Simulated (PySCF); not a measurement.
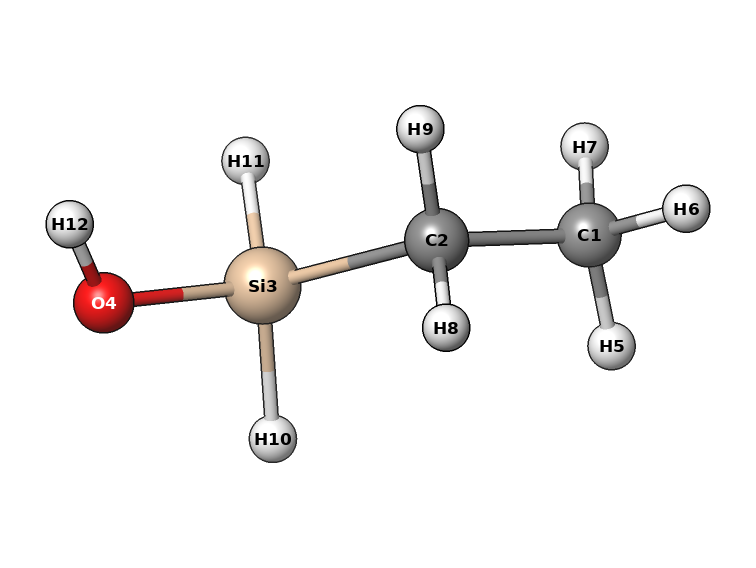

Computed geometry: GFN2-xTB optimisation. No frequency run is at hand to confirm it as a minimum. Properties computed with B3LYP/pcJ-1 indirect spin-spin coupling, non-relativistic, gas phase (PySCF 2.14.0). Isotopes: 13C, 1H, 17O, 29Si.

Give the spin–spin coupling constants of these pairs, with the number of bonds between them: C2/Si3, Si3/H10, Si3/O4, Si3/H9, Si3/H5.

```tsv
pair	bonds apart	J (Hz)
C2, Si3	1	−53.9
Si3, H10	1	−238.1
Si3, O4	1	−25.4
Si3, H9	2	5.1
Si3, H5	3	−4.2
```

The geometry is semi-empirical. Around Si such bond lengths and angles can be off by a tenth of an ångström or more and by several degrees, and values that hang on the shape move with them.

Cost: the B3LYP/pcJ-1 indirect spin-spin coupling run behind this (12 atoms in its input) needed 30 s (wall time) on one thread (processor not recorded).
